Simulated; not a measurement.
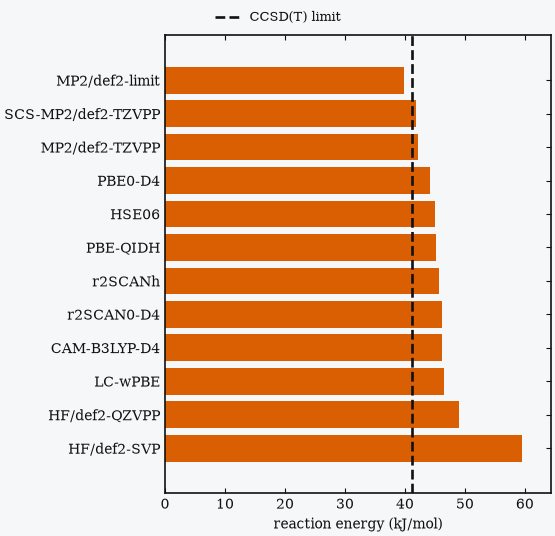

Electronic reaction energy of C₄H₅NO (Cc1ccno1) + CH₅ClGeS ([CH3][GeH]([SH])[Cl]) → C₂H₇ClGeS (C[S][GeH]([CH3])[Cl]) + C₃H₃NO (c1cnoc1) (SMILES in brackets) at several levels (functionals in def2-TZVPP unless a basis is named), isolated molecules at PBE0-D4 triple-zeta geometries, minima by their frequencies, no zero-point or thermal terms. The line is frozen-core CCSD(T) at the basis limit (MP2 extrapolated from triple and quadruple zeta, plus CCSD(T) less MP2 in a smaller set). PBE-QIDH holds a correlation term that converges slowly with the basis, so part of the distance to the limit is basis error. No dispersion term is added to HSE06, PBE-QIDH, r2SCANh and LC-wPBE. The distance of SCS-MP2/def2-TZVPP, MP2/def2-TZVPP and HF/def2-SVP to the limit includes basis error.

Q: What do zero-point energy and temperature add?

A: Zero-point change 4.7 kJ/mol; at 298.15 K and 1 bar the CCSD(T) limit plus thermal terms gives an enthalpy of reaction of 46.0 and a free energy of 43.7 kJ/mol (harmonic PBE0-D4 modes, ideal gas).

Q: Give the values.

A:
```
             level  kJ/mol  less CCSD(T) limit
    MP2/def2-limit    39.8                −1.4
SCS-MP2/def2-TZVPP    41.9                 0.7
    MP2/def2-TZVPP    42.2                 1.0
           PBE0-D4    44.2                 3.0
             HSE06    45.1                 3.9
          PBE-QIDH    45.2                 4.0
           r2SCANh    45.7                 4.5
        r2SCAN0-D4    46.1                 4.9
      CAM-B3LYP-D4    46.2                 5.0
           LC-wPBE    46.5                 5.3
     HF/def2-QZVPP    49.0                 7.8
       HF/def2-SVP    59.6                18.4
     CCSD(T) limit    41.2                 0.0
```

Caveats: no scalar relativity up to krypton; outer-core shells are correlated without core-valence functions, which makes the correlated values less sure; one conformer of each flexible molecule.
